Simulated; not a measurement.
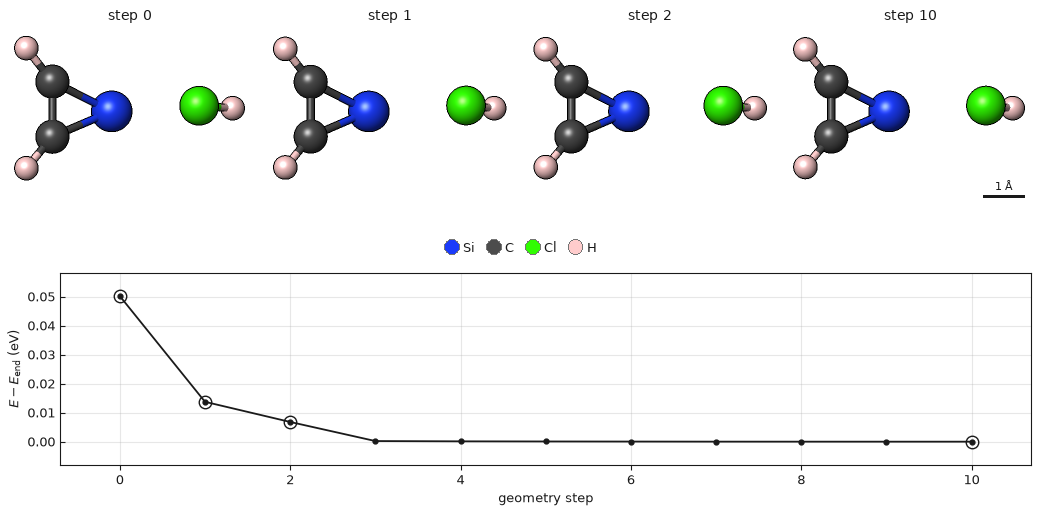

Frames of a relaxation of C₂H₃ClSi, marked on the history of the run. Style: ball-and-stick. Shown face on.



Level of theory: RKS PBE0-D4/def2-TZVP.

The input:
```yaml
crystal:
  periodic: [false, false, false]
  atoms:
    - {symbol: Si, position_ang: [-1.262690, -0.642017, 0.112423]}
    - {symbol: C, position_ang: [-0.307426, 0.757918, -0.641729]}
    - {symbol: C, position_ang: [-0.101002, 0.683729, 0.690317]}
    - {symbol: Cl, position_ang: [0.862394, -2.973523, -0.346965]}
    - {symbol: H, position_ang: [0.042682, 1.399410, -1.468009]}
    - {symbol: H, position_ang: [0.492856, 1.237611, 1.436896]}
    - {symbol: H, position_ang: [-0.204815, -3.702469, -0.219234]}
basis:
  gaussian: {orbitals: def2-TZVP}
hamiltonian: {xc: pbe0, dispersion: d4}
relax: {f_tol: 0.005, max_steps: 200}
```

Command:
```bash
dft run in.yaml --threads 2 --pin off --events-out ev --progress --plain --max-ram 4352MiB
```

Q: What happens along the run?

A: After 10 geometry steps the energy has fallen by 0.050 eV. Largest force component: 0.87 eV/Å at the start, 0.0025 eV/Å at the end. Cl4 moves most after the best rigid fit: 0.19 Å. Largest moves by element: Cl 0.19 Å, Si 0.07 Å, H 0.04 Å, C 0.03 Å. Near-neighbour distances that change, for instance: Si1–Cl4 3.188 → 3.417 Å, Si1–C2 1.855 → 1.819 Å, C2–H5 1.103 → 1.084 Å, Cl4–H7 1.299 → 1.280 Å. From step 0 to 1: Cl4 moves most (0.19 Å), energy −0.036 eV. From step 1 to 2: Cl4 moves most (0.08 Å), energy −0.007 eV. From step 2 to 10: Cl4 moves most (0.07 Å), energy −0.007 eV.

```csv
step,"E − E(0), eV","largest force component, eV/Å"
0,0.0000,0.8742
1,-0.0364,0.5107
2,-0.0434,0.5023
3,-0.0500,0.0459
4,-0.0501,0.0173
5,-0.0501,0.0067
6,-0.0502,0.0068
7,-0.0502,0.0121
8,-0.0502,0.0062
9,-0.0502,0.0059
10,-0.0502,0.0025
```

Limits of the set-up: the start holds two separate molecules, 3.2 Å apart at their closest, whose relative position is a soft coordinate.

Timing: the PBE0-D4/def2-TZVP run behind this (7 atoms in its input) needed 58 s (wall time) on 2 threads of Arm Neoverse N1. The host was shared with other jobs. The program was a development build.
